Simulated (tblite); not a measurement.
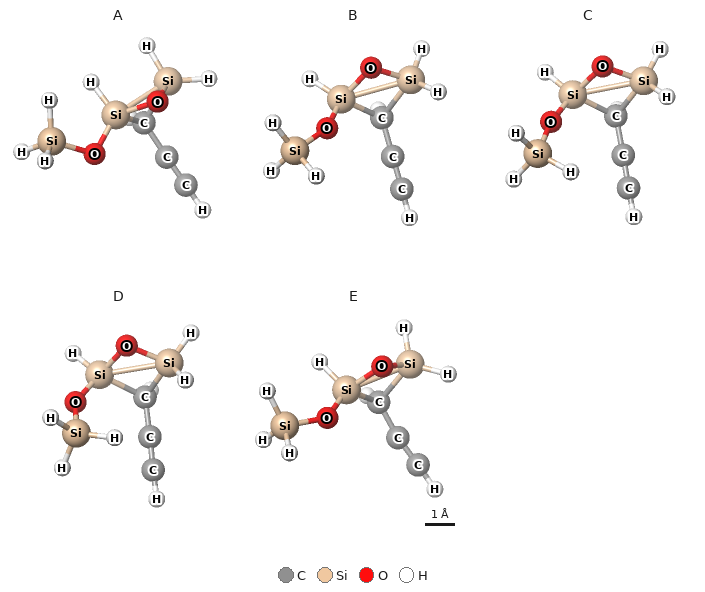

5 geometries from one relaxation of C3H8O2Si3, in shuffled order. Style: ball-and-stick. Shown at a tilt.

Level of theory: GFN2-xTB geometry optimisation, gas phase (tblite). 

Put them in the order of the run, from the start to the converged end.

A, E, B, C, D. They are steps 0, 26, 62, 94, 169, at +38.6 kcal/mol, +6.60 kcal/mol, +1.87 kcal/mol, +0.87 kcal/mol relative to the last. The atom that moves furthest after the best rigid fit is an H atom (2.57 Å). Largest moves by element: H 2.57 Å, O 1.85 Å, Si 1.28 Å, C 1.24 Å. Near-neighbour distances that change, for instance: Si–Si 2.779 → 3.099 Å, Si–Si 2.329 → 2.553 Å, O–Si 1.707 → 1.605 Å, C–Si 1.848 → 1.928 Å. Bond angles that change, for instance: Si–Si–H 91.2° → 131.0°, Si–O–Si 109.0° → 146.7°, Si–Si–O 153.1° → 119.0°. Among other motions, torsion angles change about O–Si by about 170°, O–Si by about 145°, O–Si by about 50°. After 169 geometry steps the energy has fallen by 38.6 kcal/mol.

The GFN2-xTB geometry optimisation behind this (16 atoms in its input) took 1.4 s of wall time on one thread of Arm Neoverse V2, with a peak memory of 0.18 GiB. The host was shared with other jobs, which can slow a run.
